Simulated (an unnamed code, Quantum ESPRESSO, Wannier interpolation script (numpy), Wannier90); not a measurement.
# 1 ML Fe on Ta(001), 1 substrate layers: Hall conductivities by two programs, part 2 of 2

The same cell of 1 ML Fe on Ta(001), 1 substrate layers goes through two programs. Which numbers are robust?

unnamed code, and Quantum ESPRESSO with Wannier90; PBE, plane waves, spinors with spin–orbit coupling; Wannier interpolation.

So far. Step 4 (Sums over the zone): On the meshes from coarse to fine the spin Hall component z:xy at 300 K reads -0.244, -0.245 and -0.245 (hbar/e) e²/h. The last step changes it by under 1 %, so at the Fermi energy the sum has settled for this model. Step 5 (Self-consistent run, Quantum ESPRESSO): The run ends ferrimagnetic, in the typed pattern.

### Step 8. Wannier90

Level of this step: PBE plane-wave DFT on spinors with spin-orbit coupling, PseudoDojo norm-conserving fully relativistic potentials; Wannier functions (Wannier90).

The subspace is chosen for smoothness across the zone with the frozen states kept; with no localisation steps the functions are the projections of the trial orbitals on that subspace.

w.win reads:

```
num_wann = 36
num_bands = 160
exclude_bands = 1-16
dis_win_max = 31.53
dis_froz_max = 3.06
dis_num_iter = 100
dis_conv_tol = 1e-7
dis_mix_ratio = 0.8
num_iter = 0
conv_tol = 1e-6
conv_window = 4
num_print_cycles = 50
guiding_centres = true
spinors = true
spn_formatted = true
write_u_matrices = true
begin projections
f=0.000000,0.000000,0.456464:s;p;d
f=0.500000,0.500000,0.543536:s;p;d
end projections
begin unit_cell_cart
ang
 3.30256000 0.00000000 0.00000000
 0.00000000 3.30256000 0.00000000
 0.00000000 0.00000000 15.33526000
end unit_cell_cart
begin atoms_frac
Ta 0.00000000 0.00000000 0.45646400
Fe 0.50000000 0.50000000 0.54353600
end atoms_frac
mp_grid = 4 4 1
begin kpoints
 0.0000000000 0.0000000000 0.0000000000
 0.0000000000 0.2500000000 0.0000000000
 0.0000000000 0.5000000000 0.0000000000
 ... (the rest of the uniform mesh)
end kpoints
```

On the command line:

```console
$ OMP_NUM_THREADS=1 mpirun -n 2 wannier90.x w > wannier90.out
```

Output:

```text
[excerpt: banners, tables of k-points and intermediate centres left out]
                                    SYSTEM
                                    ------
                              Lattice Vectors (Ang)
                    a_1     3.302560   0.000000   0.000000
                    a_2     0.000000   3.302560   0.000000
                    a_3     0.000000   0.000000  15.335260
                   Unit Cell Volume:     167.26019  (Ang^3)
                        Reciprocal-Space Vectors (Ang^-1)
                    b_1     1.902520   0.000000   0.000000
[...]
 All done: wannier90 exiting
```

Wannier90's subspace iteration was stopped at its cap, which is common practice; the check of the interpolation is the first test of the model.

Numbers from this step:

```yaml
gauge_invariant_spread: 34.02 Å²
diagonal_spread: 0.06596 Å²
off_diagonal_spread: 27.12 Å²
total_spread: 61.20 Å²
```

Interpolated by postw90 (geninterp) along a path through the zone, the model misses the run's bands near the Fermi energy by 22 meV r.m.s. (116 meV at most).

### Step 9. Interpolation on dense meshes

The same sums are made on Wannier90's model.

A script takes Wannier90's subspace and gauge as they are, with no iterations of its own, and reads the exact spin matrices. Pairs of states closer than 0.02 eV are damped in the spin and orbital sums (the key broadening serves the optics alone). Meshes are rounded to multiples of the Wannier mesh, and the results are averaged over the point group, which imposes its zeros and equalities. The cell holds 15.3 Å along the normal, vacuum included. Logs give S/cm of that cell; tables and results give the sheet's conductance, and components with a current or field along the normal have no meaning. The axis is that of the majority spin, which the programs print as a positive magnetization.

berry.in reads:

```
seed = w
model = wannier90
reduce_mesh = true
fermi_energy = 0.05575
temperature = 300
threads = 2
electrons = 13
moments = -0.000 -0.000 -0.653  0.000 -0.000 2.647
meshes = 48 48 1  104 104 1  160 160 1
outer_window = -6.17 31.53
frozen_window = -6.17 3.06
broadening = 0.2
plane = -0.5 -0.5 -0.0  1 0 0  0 1 0
plane_points = 61
node_window = 0.2
node_mesh = 14
```

On the command line:

```console
$ python berry.py berry.in
```

Output:

```text
Wannier interpolation of Berry-phase quantities

 bands 160, functions 36, k-points 16 (4 4 1), neighbours 6
 states in the outer window: 134 to 158; frozen: 21 to 24
 subspace: Omega_I = 34.0163 A^2 [...]; least singular value of the projections 1.09e-01; [...]; share on the trial orbitals 0.9432
 total spread 61.2042 A^2
   n      centre (A)                     spread (A^2)
   1    0.0000    0.0000    7.0683     2.8830
   2    0.0000    0.0000    7.0595     2.7188
   3    0.0000    0.0000    6.6987     3.2032
   4    0.0000    0.0000    6.6560     3.1074
   5    0.0000    0.0000    6.8465     2.9555
   6    0.0000    0.0000    6.7972     2.8354
[...]
sums are averaged over 8 operations of the point group (4 with time reversal)
 Fermi level of the model for 13 electrons at 300 K: 0.0486 eV (-7 meV from the typed one)
 model ready after 2 s

 anomalous Hall conductivity at the Fermi level (S/cm)
   mesh            T = 0: yz          zx          xy    |  T: yz          zx          xy       seconds   points summed
   48   48    1          0.0         0.0        -4.2  |         0.0         0.0       -35.2       2.7      2304
  104  104    1          0.0         0.0       -11.6  |         0.0         0.0       -45.4       2.0      1680
  160  160    1          0.0         0.0       -18.1  |         0.0         0.0       -44.6       4.4      3696
 mesh 48 48 1: spin Hall z:xy x:yz y:zx     -73.2      -8.9     -35.7; orbital     826.6    -113.4     819.5; Nernst   0.000   0.000  -2.947
 mesh 104 104 1: spin Hall z:xy x:yz y:zx     -69.7      -8.9     -35.8; orbital     825.4    -113.5     821.6; Nernst   0.000   0.000  -2.983
 mesh 160 160 1: spin Hall z:xy x:yz y:zx     -69.6      -8.9     -35.8; orbital     825.9    -113.4     820.9; Nernst   0.000   0.000  -2.989
 largest part removed by the averaging on the shifted mesh 48 48 1 (noise of model and mesh): ahc 0, shc 4, ohc 7

 at the Fermi level, T = 300 K: states below 13.000, density of states 3.663 /eV a cell
 anomalous Nernst conductivity yz zx xy (A/(m K)):     0.000     0.000    -2.989
 plasma energies xx yy zz (eV):    1.766    1.766    0.000
 spin moment of the model (muB):    0.000    0.000    1.667
 orbital moment about the atoms (muB):   0.0000   0.0000   0.2707
 spin Hall conductivity ((hbar/e) S/cm); rows current, columns field
   x         0.0        0.0        0.0
             0.0        0.0       -8.9
             0.0       35.8        0.0
   y         0.0        0.0        8.9
             0.0        0.0        0.0
           -35.8        0.0        0.0
   z         0.0      -69.6        0.0
            69.6        0.0        0.0
             0.0        0.0        0.0
 orbital (atom-centred) Hall conductivity ((hbar/e) S/cm); rows current, columns field
   x         0.0        0.0        0.0
             0.0        0.0     -113.4
             0.0     -820.9        0.0
   y         0.0        0.0      113.4
             0.0        0.0        0.0
           820.9        0.0        0.0
   z         0.0      825.9        0.0
          -825.9        0.0        0.0
             0.0        0.0        0.0
 Berry curvature dipole D_ab:   0.0000   0.0003   0.0000  -0.0003   0.0000   0.0000   0.0000   0.0000   0.0000

[...]
curvature map on 61 x 61 points: largest |Omega| x y z (A^2)        8.1        8.1       81.9

 touching points of neighbouring bands within 0.2 eV: 0 found (1 s; the search isn't exhaustive)
    k (fractional)              lower band  E-EF (eV)  Chern number

 done after 15 s
```

Wall time 15 s (2 threads); peak memory 0.24 GiB.

The model follows the run's bands within 1.5 eV of the Fermi energy to 22 meV r.m.s. and 116 meV at worst, inside the 50 and 400 meV that were set as limits.

On the meshes from coarse to fine the Hall conductance at 300 K reads -0.139, -0.180 and -0.176 e²/h. The last step changes it by about 2 %.

On the meshes from coarse to fine the spin Hall component z:xy at 300 K reads -0.290, -0.276 and -0.276 (hbar/e) e²/h. The last step changes it by under 1 %, so at the Fermi energy the sum has settled for this model.

### Step 10. The two chains compared

Potentials: norm-conserving in the unnamed code, norm-conserving in Quantum ESPRESSO (the same PseudoDojo files). Cutoffs 980 and 1251.7 eV, self-consistent meshes 6×6×1 and 6×6×1, smearing 0.15 and 0.05 eV.

```tsv
quantity	unnamed code	Quantum ESPRESSO
Hall conductivity, xy (e²/h)	-0.149	-0.176
spin Hall conductivity ((hbar/e) e²/h)	-0.245	-0.276
miss along the path near the Fermi energy, r.m.s. (eV)	0.02272	0.0218
```

The runs together. Table of anomalous Hall conductivity by shift of the Fermi energy, zero at the neutral filling:

```tsv
shift of the Fermi energy (eV)	unnamed code (e²/h)	Quantum ESPRESSO (e²/h)
-1.4	0.172	-0.486
-1.2	-1.46	-1.47
-1.0	-0.188	-1.81
-0.8	0.05	0.751
-0.6	0.439	0.118
-0.4	0.182	-0.095
-0.2	-0.53	-0.312
0.0	-0.149	-0.177
0.2	-0.274	-0.217
0.4	2.40	2.62
0.6	2.41	1.32
0.8	0.299	0.35
1.0	2.36	2.65
1.2	3.13	3.14
1.4	0.509	0.338
```

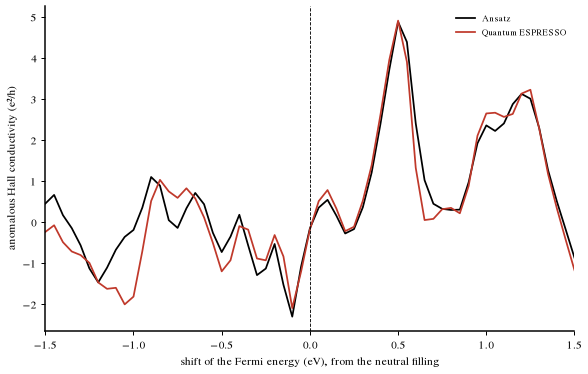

Anomalous Hall conductivity, plotted against shift of the Fermi energy.

### Step 11. Size in conductance quanta

The log gives -44.6 S/cm for a cell 15.34 Å high. A sheet's conductance is that value times the height: -44.6 S/cm × 15.34×10⁻⁸ cm = -0.683×10⁻⁵ S. One quantum is e²/h = 3.874×10⁻⁵ S, so the sheet carries -0.176 e²/h, whatever the vacuum.

### Step 12. What came out

```json
{"Hall conductivity, xy, the unnamed code": "-0.149 e²/h", "Hall conductivity, xy, Quantum ESPRESSO": "-0.176 e²/h", "spin Hall conductivity, the unnamed code": "-0.245 (hbar/e) e²/h", "spin Hall conductivity, Quantum ESPRESSO": "-0.276 (hbar/e) e²/h"}
```

The Hall conductivities, -0.149 and -0.176, differ by 15 % of the larger, more than the last mesh step of either sum. The cause can lie in the models or in the self-consistent states themselves; these runs don't tell which. The spin Hall conductivities, -0.245 and -0.276, differ by 11 % of the larger. In doubt for the unnamed code: the Hall value (on a common mesh another Wannier model of this state gives 0.389 against -0.143 for one component) and the spin Hall value (on a common mesh another Wannier model of this state gives -1.24 against -0.245 for one component). A shift of the Fermi energy by ±0.1 eV moves the largest component of the unnamed-code model between -2.30 and 0.546 e²/h, so doping, disorder or another functional can change it much. The curve is so steep there that the model's miss of 23 meV alone stands for about 0.33 e²/h. Over the scan the two curves (xy) lie furthest apart at a shift of -1.05 eV (-0.358 against -2.00), which is 33 % of the larger curve's peak. Both models are summed by one script on like meshes, so this tests the states and the Wannier functions, not the sum. The spin operators differ too: projected for the unnamed code, exact for Quantum ESPRESSO. The self-consistent runs give net moments of 1.62 and 1.62 μB a cell. In the results only the spin Hall component with the spin along the moments is given; where spin–orbit splittings are small, it also hangs on the damping of close pairs (0.02 eV here). Only the intrinsic part is computed; wherever there are carriers, scattering adds side-jump and skew parts of either sign. The typed magnetic state was kept; it was not shown to be the lowest, and a real sample may order otherwise. The atoms were not relaxed.

[Logs and program files are shortened in this print: banners, set-up blocks, solver, clock and traceback lines can be left out without a mark of their own.]

[Logs are printed without paths, hosts, clocks, repeated set-up lines and the standing remarks that a program may print on its own settings, such as how far it seeks lower states.]

[Hosts, paths, dates, database ids (printed as entryN), source tags and the programs' standing remarks are cut or masked in the printed files.]

[Where a cell is said to come from a database of computed structures, the database is the Materials Project.]

[Lattice constants of own cells that a recipe calls measured were typed without a cited source.]

[This study's Quantum ESPRESSO runs used version 7.5.]
